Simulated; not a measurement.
Run report: Al$_{2}$NH$_{7}$O, molecular dynamics (part 1 of 4)

System: Al$_{2}$NH$_{7}$O.
Method: RKS CAM-B3LYP-D4/def2-SVP.

It belongs to a series of runs on one base structure; here: dynamics from the highest image of the converged band. Figures and captions count atoms from 1; the log counts them from 0 in places.

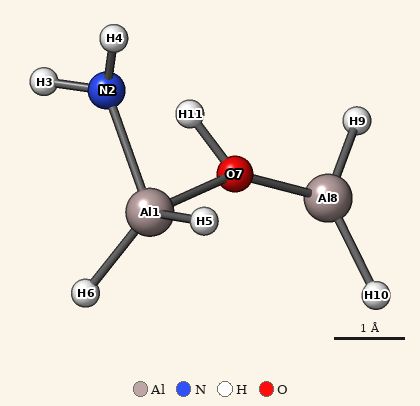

*The starting structure (ball-and-stick view, seen at a tilt; atoms are numbered from 1 in the order of the input). Sticks mark near contacts.*

Bond lengths as drawn: Al–H 1.57 to 1.59 Å, Al–N 1.90 Å, Al–O 1.73 to 1.93 Å, H–N 1.02 Å and H–O 1.09 Å.

### Input
```yaml
crystal:
  periodic: [false, false, false]
  atoms:
    - { symbol: Al, position_ang: [0.196381, 0.348777, 0.176155] }
    - { symbol: "N", position_ang: [-0.108106, -0.252252, 1.95393] }
    - { symbol: H, position_ang: [-0.657449, -1.094588, 2.117288] }
    - { symbol: H, position_ang: [0.64755, -0.24237, 2.636949] }
    - { symbol: H, position_ang: [1.63752, 0.965096, -0.074043] }
    - { symbol: H, position_ang: [-0.570045, -0.484723, -0.93658] }
    - { symbol: O, position_ang: [-0.976424, 1.719358, 0.859744] }
    - { symbol: Al, position_ang: [-1.866566, 3.177307, 0.617445] }
    - { symbol: H, position_ang: [-2.735022, 3.690925, 1.823741] }
    - { symbol: H, position_ang: [-1.727068, 3.863381, -0.788076] }
    - { symbol: H, position_ang: [-0.865871, 1.046292, 1.705647] }
basis:
  gaussian: { orbitals: def2-SVP }
hamiltonian:
  xc: cam_b3lyp
  dispersion: d4
md:
  timestep: 0.5
  n_steps: 200
  ensemble: nve
  temperature: 100.0
  initial_velocities: maxwell_boltzmann
  seed: 5148
```

Launch command:
```bash
dft run input.yaml --threads 4 --pin off --max-ram 5120MiB --backend cpu --events-out ev --progress --plain --runs-dir out
```

### Output
```
Engine: dft, aarch64-unknown-linux-gnu
Functional definition: CAM-B3LYP
  parameter alpha = 0.19
  parameter beta = 0.46
  parameter omega = 0.33/bohr
  parameter ac = 0.81
  exchange = (1 - alpha - beta)*b88_x + beta*b88_x_sr(omega) + alpha*exact_x + beta*exact_x_lr(omega)
  correlation = (1 - ac)*vwn5_c + ac*lyp_c
1019 factors; integrals over basis functions are off by at most 4.5e-4 eV
380 factors; integrals over basis functions are off by at most 1.6e-6 eV
mean field evaluation 1: about -16831.6895 eV, gradient 6.3e1 eV
mean field evaluation 2: about -16826.2505 eV, gradient 8.2e1 eV
mean field evaluation 4: about -16839.1204 eV, gradient 4.5e0 eV
mean field evaluation 8: about -16839.1679 eV, gradient 5.8e-2 eV
mean field evaluation 16: about -16839.1679 eV, gradient 1.6e-5 eV
mean field -16839.16788790 eV, -618.8280058823 hartree, gradient 1.6e-5 eV, S^2 0.000000; 0 other end points of the search recorded, 0 dependent functions left out
the calculation of the forces begins
reference -16839.16803890 eV, -618.8280114317 hartree; 24, 24 occupied and 75, 75 virtual orbitals, 1019 factors
md step     0: t =     0.00 fs  T =   100.0 K  F+E_penalty+E_count = -16839.34018618 eV  E_kin = 0.116334 eV  conserved = -16839.22385218 eV  (25 SCF iters)
these checks for a lower state are left out or cut short: starts, cluster_reference, orbital_swaps, neighbouring_geometries, increment
1019 factors; integrals over basis functions are off by at most 4.5e-4 eV
380 factors; integrals over basis functions are off by at most 1.6e-6 eV
mean field -16839.16559063 eV, -618.8279214594 hartree, gradient 5.9e-5 eV, S^2 0.000000; 0 other end points of the search recorded, 0 dependent functions left out
the calculation of the forces begins
reference -16839.16574171 eV, -618.8279270115 hartree; 24, 24 occupied and 75, 75 virtual orbitals, 1019 factors
md step     1: t =     0.50 fs  T =    98.1 K  F+E_penalty+E_count = -16839.33793519 eV  E_kin = 0.114091 eV  conserved = -16839.22384372 eV  (26 SCF iters)
[... from here on the SCF iterations and repeated set-up lines of each step are left out, up to the last step ...]
md step     2: t =     1.00 fs  T =    93.3 K  F+E_penalty+E_count = -16839.33237846 eV  E_kin = 0.108587 eV  conserved = -16839.22379098 eV  (26 SCF iters)
md step     3: t =     1.50 fs  T =    86.6 K  F+E_penalty+E_count = -16839.32442611 eV  E_kin = 0.100715 eV  conserved = -16839.22371115 eV  (26 SCF iters)
md step     4: t =     2.00 fs  T =    78.9 K  F+E_penalty+E_count = -16839.31541182 eV  E_kin = 0.091786 eV  conserved = -16839.22362572 eV  (25 SCF iters)
md step     5: t =     2.50 fs  T =    71.5 K  F+E_penalty+E_count = -16839.30674416 eV  E_kin = 0.083189 eV  conserved = -16839.22355552 eV  (26 SCF iters)
md step     6: t =     3.00 fs  T =    65.4 K  F+E_penalty+E_count = -16839.29956960 eV  E_kin = 0.076052 eV  conserved = -16839.22351711 eV  (24 SCF iters)
md step     7: t =     3.50 fs  T =    61.0 K  F+E_penalty+E_count = -16839.29451248 eV  E_kin = 0.070994 eV  conserved = -16839.22351872 eV  (23 SCF iters)
md step     8: t =     4.00 fs  T =    58.5 K  F+E_penalty+E_count = -16839.29155557 eV  E_kin = 0.067999 eV  conserved = -16839.22355648 eV  (22 SCF iters)
md step     9: t =     4.50 fs  T =    57.2 K  F+E_penalty+E_count = -16839.29011368 eV  E_kin = 0.066500 eV  conserved = -16839.22361376 eV  (23 SCF iters)
md step    10: t =     5.00 fs  T =    56.4 K  F+E_penalty+E_count = -16839.28930118 eV  E_kin = 0.065634 eV  conserved = -16839.22366670 eV  (23 SCF iters)
md step    11: t =     5.50 fs  T =    55.5 K  F+E_penalty+E_count = -16839.28830061 eV  E_kin = 0.064605 eV  conserved = -16839.22369546 eV  (23 SCF iters)
md step    12: t =     6.00 fs  T =    54.1 K  F+E_penalty+E_count = -16839.28666093 eV  E_kin = 0.062966 eV  conserved = -16839.22369529 eV  (23 SCF iters)
md step    13: t =     6.50 fs  T =    52.2 K  F+E_penalty+E_count = -16839.28436590 eV  E_kin = 0.060687 eV  conserved = -16839.22367871 eV  (23 SCF iters)
md step    14: t =     7.00 fs  T =    49.8 K  F+E_penalty+E_count = -16839.28164428 eV  E_kin = 0.057978 eV  conserved = -16839.22366612 eV  (24 SCF iters)
md step    15: t =     7.50 fs  T =    47.3 K  F+E_penalty+E_count = -16839.27866636 eV  E_kin = 0.054996 eV  conserved = -16839.22367053 eV  (24 SCF iters)
md step    16: t =     8.00 fs  T =    44.4 K  F+E_penalty+E_count = -16839.27535163 eV  E_kin = 0.051663 eV  conserved = -16839.22368827 eV  (23 SCF iters)
md step    17: t =     8.50 fs  T =    41.0 K  F+E_penalty+E_count = -16839.27142632 eV  E_kin = 0.047724 eV  conserved = -16839.22370209 eV  (23 SCF iters)
md step    18: t =     9.00 fs  T =    37.0 K  F+E_penalty+E_count = -16839.26668386 eV  E_kin = 0.042990 eV  conserved = -16839.22369370 eV  (23 SCF iters)
md step    19: t =     9.50 fs  T =    32.3 K  F+E_penalty+E_count = -16839.26126331 eV  E_kin = 0.037608 eV  conserved = -16839.22365534 eV  (23 SCF iters)
md step    20: t =    10.00 fs  T =    27.7 K  F+E_penalty+E_count = -16839.25576636 eV  E_kin = 0.032171 eV  conserved = -16839.22359508 eV  (25 SCF iters)
md step    21: t =    10.50 fs  T =    23.7 K  F+E_penalty+E_count = -16839.25113879 eV  E_kin = 0.027607 eV  conserved = -16839.22353150 eV  (24 SCF iters)
md step    22: t =    11.00 fs  T =    21.4 K  F+E_penalty+E_count = -16839.24837620 eV  E_kin = 0.024889 eV  conserved = -16839.22348729 eV  (23 SCF iters)
md step    23: t =    11.50 fs  T =    21.2 K  F+E_penalty+E_count = -16839.24817114 eV  E_kin = 0.024691 eV  conserved = -16839.22348026 eV  (24 SCF iters)
md step    24: t =    12.00 fs  T =    23.3 K  F+E_penalty+E_count = -16839.25063402 eV  E_kin = 0.027117 eV  conserved = -16839.22351750 eV  (23 SCF iters)
md step    25: t =    12.50 fs  T =    27.2 K  F+E_penalty+E_count = -16839.25518384 eV  E_kin = 0.031592 eV  conserved = -16839.22359225 eV  (24 SCF iters)
md step    26: t =    13.00 fs  T =    31.8 K  F+E_penalty+E_count = -16839.26065978 eV  E_kin = 0.036976 eV  conserved = -16839.22368399 eV  (24 SCF iters)
md step    27: t =    13.50 fs  T =    36.0 K  F+E_penalty+E_count = -16839.26564832 eV  E_kin = 0.041886 eV  conserved = -16839.22376272 eV  (23 SCF iters)
md step    28: t =    14.00 fs  T =    38.8 K  F+E_penalty+E_count = -16839.26895358 eV  E_kin = 0.045155 eV  conserved = -16839.22379814 eV  (23 SCF iters)
md step    29: t =    14.50 fs  T =    39.8 K  F+E_penalty+E_count = -16839.27006401 eV  E_kin = 0.046292 eV  conserved = -16839.22377219 eV  (24 SCF iters)
md step    30: t =    15.00 fs  T =    39.3 K  F+E_penalty+E_count = -16839.26941981 eV  E_kin = 0.045729 eV  conserved = -16839.22369059 eV  (23 SCF iters)
md step    31: t =    15.50 fs  T =    38.4 K  F+E_penalty+E_count = -16839.26831048 eV  E_kin = 0.044725 eV  conserved = -16839.22358551 eV  (23 SCF iters)
md step    32: t =    16.00 fs  T =    38.6 K  F+E_penalty+E_count = -16839.26837113 eV  E_kin = 0.044867 eV  conserved = -16839.22350367 eV  (24 SCF iters)
md step    33: t =    16.50 fs  T =    40.7 K  F+E_penalty+E_count = -16839.27086340 eV  E_kin = 0.047379 eV  conserved = -16839.22348409 eV  (23 SCF iters)
md step    34: t =    17.00 fs  T =    45.2 K  F+E_penalty+E_count = -16839.27608525 eV  E_kin = 0.052549 eV  conserved = -16839.22353626 eV  (23 SCF iters)
md step    35: t =    17.50 fs  T =    51.2 K  F+E_penalty+E_count = -16839.28322476 eV  E_kin = 0.059589 eV  conserved = -16839.22363557 eV  (23 SCF iters)
md step    36: t =    18.00 fs  T =    57.6 K  F+E_penalty+E_count = -16839.29072745 eV  E_kin = 0.066989 eV  conserved = -16839.22373840 eV  (23 SCF iters)
md step    37: t =    18.50 fs  T =    62.9 K  F+E_penalty+E_count = -16839.29696080 eV  E_kin = 0.073156 eV  conserved = -16839.22380485 eV  (26 SCF iters)
md step    38: t =    19.00 fs  T =    66.2 K  F+E_penalty+E_count = -16839.30083219 eV  E_kin = 0.077016 eV  conserved = -16839.22381573 eV  (25 SCF iters)
md step    39: t =    19.50 fs  T =    67.3 K  F+E_penalty+E_count = -16839.30209991 eV  E_kin = 0.078324 eV  conserved = -16839.22377574 eV  (26 SCF iters)
md step    40: t =    20.00 fs  T =    66.7 K  F+E_penalty+E_count = -16839.30131527 eV  E_kin = 0.077608 eV  conserved = -16839.22370680 eV  (25 SCF iters)
md step    41: t =    20.50 fs  T =    65.2 K  F+E_penalty+E_count = -16839.29949714 eV  E_kin = 0.075862 eV  conserved = -16839.22363556 eV  (26 SCF iters)
md step    42: t =    21.00 fs  T =    63.7 K  F+E_penalty+E_count = -16839.29771404 eV  E_kin = 0.074129 eV  conserved = -16839.22358490 eV  (23 SCF iters)
md step    43: t =    21.50 fs  T =    62.9 K  F+E_penalty+E_count = -16839.29672513 eV  E_kin = 0.073157 eV  conserved = -16839.22356770 eV  (23 SCF iters)
md step    44: t =    22.00 fs  T =    62.9 K  F+E_penalty+E_count = -16839.29678077 eV  E_kin = 0.073197 eV  conserved = -16839.22358351 eV  (22 SCF iters)
md step    45: t =    22.50 fs  T =    63.6 K  F+E_penalty+E_count = -16839.29762567 eV  E_kin = 0.074005 eV  conserved = -16839.22362055 eV  (23 SCF iters)
md step    46: t =    23.00 fs  T =    64.5 K  F+E_penalty+E_count = -16839.29868454 eV  E_kin = 0.075025 eV  conserved = -16839.22365938 eV  (23 SCF iters)
md step    47: t =    23.50 fs  T =    65.1 K  F+E_penalty+E_count = -16839.29936262 eV  E_kin = 0.075682 eV  conserved = -16839.22368055 eV  (24 SCF iters)
md step    48: t =    24.00 fs  T =    65.0 K  F+E_penalty+E_count = -16839.29934257 eV  E_kin = 0.075669 eV  conserved = -16839.22367359 eV  (23 SCF iters)
md step    49: t =    24.50 fs  T =    64.6 K  F+E_penalty+E_count = -16839.29874069 eV  E_kin = 0.075097 eV  conserved = -16839.22364342 eV  (23 SCF iters)
md step    50: t =    25.00 fs  T =    64.0 K  F+E_penalty+E_count = -16839.29802668 eV  E_kin = 0.074417 eV  conserved = -16839.22360930 eV  (23 SCF iters)
md step    51: t =    25.50 fs  T =    63.7 K  F+E_penalty+E_count = -16839.29772328 eV  E_kin = 0.074128 eV  conserved = -16839.22359556 eV  (24 SCF iters)
md step    52: t =    26.00 fs  T =    64.0 K  F+E_penalty+E_count = -16839.29803576 eV  E_kin = 0.074419 eV  conserved = -16839.22361724 eV  (23 SCF iters)
md step    53: t =    26.50 fs  T =    64.4 K  F+E_penalty+E_count = -16839.29862871 eV  E_kin = 0.074959 eV  conserved = -16839.22366972 eV  (24 SCF iters)
md step    54: t =    27.00 fs  T =    64.4 K  F+E_penalty+E_count = -16839.29869850 eV  E_kin = 0.074968 eV  conserved = -16839.22373071 eV  (24 SCF iters)
md step    55: t =    27.50 fs  T =    63.2 K  F+E_penalty+E_count = -16839.29731479 eV  E_kin = 0.073543 eV  conserved = -16839.22377221 eV  (26 SCF iters)
md step    56: t =    28.00 fs  T =    60.2 K  F+E_penalty+E_count = -16839.29385361 eV  E_kin = 0.070080 eV  conserved = -16839.22377381 eV  (26 SCF iters)
md step    57: t =    28.50 fs  T =    55.5 K  F+E_penalty+E_count = -16839.28831538 eV  E_kin = 0.064585 eV  conserved = -16839.22373074 eV  (26 SCF iters)
md step    58: t =    29.00 fs  T =    49.6 K  F+E_penalty+E_count = -16839.28140150 eV  E_kin = 0.057747 eV  conserved = -16839.22365412 eV  (26 SCF iters)
md step    59: t =    29.50 fs  T =    43.6 K  F+E_penalty+E_count = -16839.27434051 eV  E_kin = 0.050775 eV  conserved = -16839.22356596 eV  (24 SCF iters)
md step    60: t =    30.00 fs  T =    38.7 K  F+E_penalty+E_count = -16839.26853866 eV  E_kin = 0.045046 eV  conserved = -16839.22349240 eV  (23 SCF iters)
md step    61: t =    30.50 fs  T =    35.9 K  F+E_penalty+E_count = -16839.26516397 eV  E_kin = 0.041707 eV  conserved = -16839.22345663 eV  (24 SCF iters)
md step    62: t =    31.00 fs  T =    35.5 K  F+E_penalty+E_count = -16839.26478101 eV  E_kin = 0.041309 eV  conserved = -16839.22347190 eV  (23 SCF iters)
md step    63: t =    31.50 fs  T =    37.5 K  F+E_penalty+E_count = -16839.26714829 eV  E_kin = 0.043612 eV  conserved = -16839.22353595 eV  (25 SCF iters)
md step    64: t =    32.00 fs  T =    40.9 K  F+E_penalty+E_count = -16839.27126180 eV  E_kin = 0.047632 eV  conserved = -16839.22362957 eV  (23 SCF iters)
md step    65: t =    32.50 fs  T =    44.6 K  F+E_penalty+E_count = -16839.27566087 eV  E_kin = 0.051939 eV  conserved = -16839.22372141 eV  (24 SCF iters)
md step    66: t =    33.00 fs  T =    47.4 K  F+E_penalty+E_count = -16839.27891355 eV  E_kin = 0.055133 eV  conserved = -16839.22378090 eV  (24 SCF iters)
md step    67: t =    33.50 fs  T =    48.4 K  F+E_penalty+E_count = -16839.28009601 eV  E_kin = 0.056307 eV  conserved = -16839.22378941 eV  (24 SCF iters)
md step    68: t =    34.00 fs  T =    47.6 K  F+E_penalty+E_count = -16839.27906780 eV  E_kin = 0.055317 eV  conserved = -16839.22375094 eV  (24 SCF iters)
md step    69: t =    34.50 fs  T =    45.3 K  F+E_penalty+E_count = -16839.27641056 eV  E_kin = 0.052722 eV  conserved = -16839.22368846 eV  (24 SCF iters)
md step    70: t =    35.00 fs  T =    42.5 K  F+E_penalty+E_count = -16839.27307852 eV  E_kin = 0.049448 eV  conserved = -16839.22363085 eV  (24 SCF iters)
md step    71: t =    35.50 fs  T =    39.9 K  F+E_penalty+E_count = -16839.26996103 eV  E_kin = 0.046365 eV  conserved = -16839.22359651 eV  (24 SCF iters)
md step    72: t =    36.00 fs  T =    37.8 K  F+E_penalty+E_count = -16839.26759807 eV  E_kin = 0.044012 eV  conserved = -16839.22358611 eV  (23 SCF iters)
md step    73: t =    36.50 fs  T =    36.6 K  F+E_penalty+E_count = -16839.26616632 eV  E_kin = 0.042580 eV  conserved = -16839.22358599 eV  (23 SCF iters)
md step    74: t =    37.00 fs  T =    36.2 K  F+E_penalty+E_count = -16839.26567612 eV  E_kin = 0.042095 eV  conserved = -16839.22358142 eV  (23 SCF iters)
md step    75: t =    37.50 fs  T =    36.6 K  F+E_penalty+E_count = -16839.26619727 eV  E_kin = 0.042631 eV  conserved = -16839.22356614 eV  (23 SCF iters)
md step    76: t =    38.00 fs  T =    38.2 K  F+E_penalty+E_count = -16839.26795786 eV  E_kin = 0.044412 eV  conserved = -16839.22354550 eV  (23 SCF iters)
md step    77: t =    38.50 fs  T =    41.0 K  F+E_penalty+E_count = -16839.27126427 eV  E_kin = 0.047731 eV  conserved = -16839.22353359 eV  (23 SCF iters)
md step    78: t =    39.00 fs  T =    45.3 K  F+E_penalty+E_count = -16839.27629312 eV  E_kin = 0.052748 eV  conserved = -16839.22354468 eV  (23 SCF iters)
md step    79: t =    39.50 fs  T =    51.0 K  F+E_penalty+E_count = -16839.28286988 eV  E_kin = 0.059283 eV  conserved = -16839.22358715 eV  (24 SCF iters)
md step    80: t =    40.00 fs  T =    57.3 K  F+E_penalty+E_count = -16839.29034141 eV  E_kin = 0.066683 eV  conserved = -16839.22365820 eV  (24 SCF iters)
md step    81: t =    40.50 fs  T =    63.5 K  F+E_penalty+E_count = -16839.29762278 eV  E_kin = 0.073881 eV  conserved = -16839.22374224 eV  (25 SCF iters)
md step    82: t =    41.00 fs  T =    68.4 K  F+E_penalty+E_count = -16839.30344224 eV  E_kin = 0.079628 eV  conserved = -16839.22381378 eV  (26 SCF iters)
md step    83: t =    41.50 fs  T =    71.3 K  F+E_penalty+E_count = -16839.30673736 eV  E_kin = 0.082892 eV  conserved = -16839.22384509 eV  (26 SCF iters)
md step    84: t =    42.00 fs  T =    71.6 K  F+E_penalty+E_count = -16839.30707658 eV  E_kin = 0.083258 eV  conserved = -16839.22381852 eV  (25 SCF iters)
md step    85: t =    42.50 fs  T =    69.8 K  F+E_penalty+E_count = -16839.30492021 eV  E_kin = 0.081182 eV  conserved = -16839.22373775 eV  (23 SCF iters)
md step    86: t =    43.00 fs  T =    67.0 K  F+E_penalty+E_count = -16839.30155109 eV  E_kin = 0.077920 eV  conserved = -16839.22363158 eV  (23 SCF iters)
md step    87: t =    43.50 fs  T =    64.5 K  F+E_penalty+E_count = -16839.29862709 eV  E_kin = 0.075083 eV  conserved = -16839.22354393 eV  (23 SCF iters)
md step    88: t =    44.00 fs  T =    63.6 K  F+E_penalty+E_count = -16839.29750970 eV  E_kin = 0.073997 eV  conserved = -16839.22351292 eV  (23 SCF iters)
md step    89: t =    44.50 fs  T =    64.6 K  F+E_penalty+E_count = -16839.29868235 eV  E_kin = 0.075132 eV  conserved = -16839.22355073 eV  (24 SCF iters)
md step    90: t =    45.00 fs  T =    67.0 K  F+E_penalty+E_count = -16839.30155810 eV  E_kin = 0.077920 eV  conserved = -16839.22363821 eV  (22 SCF iters)
md step    91: t =    45.50 fs  T =    69.7 K  F+E_penalty+E_count = -16839.30476912 eV  E_kin = 0.081034 eV  conserved = -16839.22373560 eV  (22 SCF iters)
md step    92: t =    46.00 fs  T =    71.3 K  F+E_penalty+E_count = -16839.30677337 eV  E_kin = 0.082970 eV  conserved = -16839.22380328 eV  (23 SCF iters)
md step    93: t =    46.50 fs  T =    71.0 K  F+E_penalty+E_count = -16839.30647133 eV  E_kin = 0.082653 eV  conserved = -16839.22381835 eV  (26 SCF iters)
md step    94: t =    47.00 fs  T =    68.6 K  F+E_penalty+E_count = -16839.30357576 eV  E_kin = 0.079796 eV  conserved = -16839.22378016 eV  (25 SCF iters)
md step    95: t =    47.50 fs  T =    64.4 K  F+E_penalty+E_count = -16839.29863957 eV  E_kin = 0.074934 eV  conserved = -16839.22370553 eV  (23 SCF iters)
md step    96: t =    48.00 fs  T =    59.5 K  F+E_penalty+E_count = -16839.29280293 eV  E_kin = 0.069183 eV  conserved = -16839.22361997 eV  (22 SCF iters)
md step    97: t =    48.50 fs  T =    54.9 K  F+E_penalty+E_count = -16839.28739614 eV  E_kin = 0.063847 eV  conserved = -16839.22354865 eV  (23 SCF iters)
md step    98: t =    49.00 fs  T =    51.6 K  F+E_penalty+E_count = -16839.28353861 eV  E_kin = 0.060029 eV  conserved = -16839.22351008 eV  (24 SCF iters)
md step    99: t =    49.50 fs  T =    50.1 K  F+E_penalty+E_count = -16839.28183821 eV  E_kin = 0.058326 eV  conserved = -16839.22351267 eV  (23 SCF iters)
md step   100: t =    50.00 fs  T =    50.5 K  F+E_penalty+E_count = -16839.28225265 eV  E_kin = 0.058699 eV  conserved = -16839.22355396 eV  (23 SCF iters)
md step   101: t =    50.50 fs  T =    52.0 K  F+E_penalty+E_count = -16839.28413339 eV  E_kin = 0.060513 eV  conserved = -16839.22362055 eV  (23 SCF iters)
md step   102: t =    51.00 fs  T =    53.9 K  F+E_penalty+E_count = -16839.28643884 eV  E_kin = 0.062747 eV  conserved = -16839.22369210 eV  (23 SCF iters)
md step   103: t =    51.50 fs  T =    55.3 K  F+E_penalty+E_count = -16839.28805727 eV  E_kin = 0.064310 eV  conserved = -16839.22374776 eV  (23 SCF iters)
md step   104: t =    52.00 fs  T =    55.3 K  F+E_penalty+E_count = -16839.28814187 eV  E_kin = 0.064370 eV  conserved = -16839.22377179 eV  (23 SCF iters)
md step   105: t =    52.50 fs  T =    53.8 K  F+E_penalty+E_count = -16839.28635322 eV  E_kin = 0.062593 eV  conserved = -16839.22375992 eV  (26 SCF iters)
```

Timing: the CAM-B3LYP-D4/def2-SVP dynamics run behind this (11 atoms in its input) needed 3.5 min (wall time) on 4 threads of Arm Neoverse V2, with a peak memory of 0.24 GiB. The host was shared, so the time is rough. The program was a development build.
